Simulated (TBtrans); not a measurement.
# Naphthalenedithiol-27 between adatoms on two Al(111) faces, 3 x 3 cell: one junction, two ways to compute it

The conductance of naphthalenedithiol-27 between adatoms on two Al(111) faces, 3 x 3 cell, counted for one cell of the surface net, at zero bias, for electrons of each energy, on one geometry (PBE, SIESTA), by DZP basis; SZP basis. SZ, SZP and DZP are atomic-orbital bases of growing size. The atoms stand where they were built, without relaxation. Both spins are treated alike.

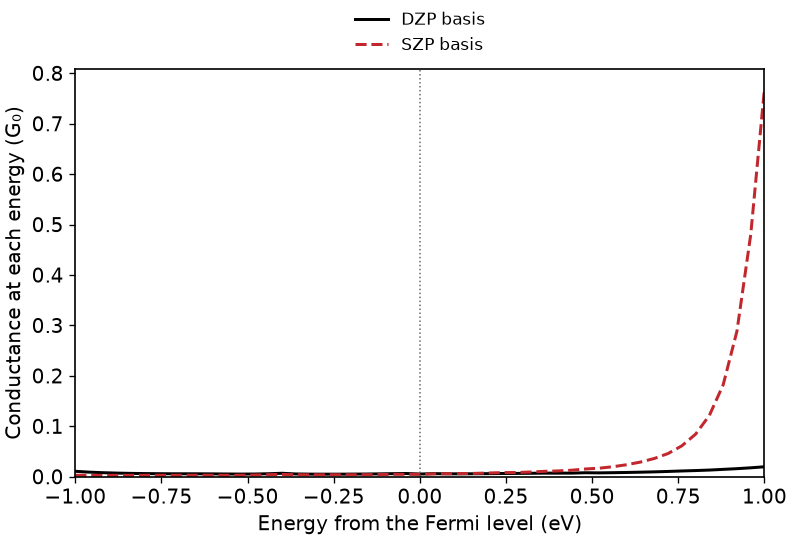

```
      run  conductance at the Fermi level (G₀ = 2e²/h)
DZP basis                                      0.00523
SZP basis                                      0.00469
```

At the Fermi level the conductances lie within 12 % of each other. The largest difference from the first one anywhere in the window is 0.75 G₀.

Wall times in the study that this comes from, which may hold more runs than are used here (TBtrans, transmission, PBE, Al37H3C5S, 92 atoms, k-mesh 4×4×2, transverse mesh 4×4), all on 4 MPI ranks of Arm Neoverse V2, shared host:

| basis | wall time |
| --- | --- |
| DZP | 8.6 min |
| SZP | 3 min |

Each time is that of one step. Some steps read the files of earlier runs, which need not all be listed here.
